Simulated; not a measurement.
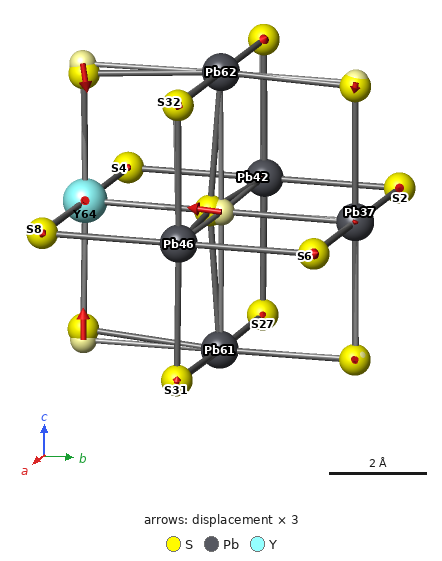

This is a relaxation of a defect cell of composition S32Pb30Y2. The starting structure is drawn faded, the final one solid; red arrows show the displacements, 3 times their true length.

Style: ball-and-stick. Shown: the atoms within 5.0 Å of the atom that moves most (axes of the cell of the calculation (origin shifted)), slightly off an axis.

Method: DFT, PBEsol, PAW, plane waves. (plane-wave cutoff 420 eV; k-point mesh 1 × 1 × 1; mesh shifted by (0.25, 0.25, 0.25); collinear spin; atoms relaxed in a fixed cell; force threshold 0.03 eV/Å; at most 80 steps)

**Describe the change and its energy.**

The largest moves, 0.25 Å, are those of S atoms. Largest moves by element: S 0.25 Å, Pb 0.11 Å, Y 0.07 Å. The cell stays as it was. Near-neighbour distances that change, for instance: S–Y 2.987 → 2.746 Å, Pb–S 2.917 → 3.154 Å, S–Y 2.959 → 2.740 Å, S–Y 2.919 → 2.734 Å. Among the angles between lasting bonds that change: Pb–S–Pb 178.7° → 170.2°, Pb–S–Pb 178.6° → 171.5°, Pb–S–Y 90.4° → 96.5°. Over 4 geometry steps the energy falls by 1.358 eV per cell of the calculation. Largest force component: 1.3 eV/Å at the start, 0.014 eV/Å at the end. The program noted that the starting moments weren't kept.

Cost: the PBEsol relaxation behind this (64 atoms in its input) needed 10 s (wall time) on one NVIDIA GB200 GPU, with 8 threads of Arm Neoverse V2. Launch command: `dft run in.yaml --threads 8 --pin off --max-ram 118750MiB --runs-dir r --events-out ev --progress --plain --backend cuda --devices 0, --max-vram 170GiB`. The host was shared, so the time is rough. The program was a development build.
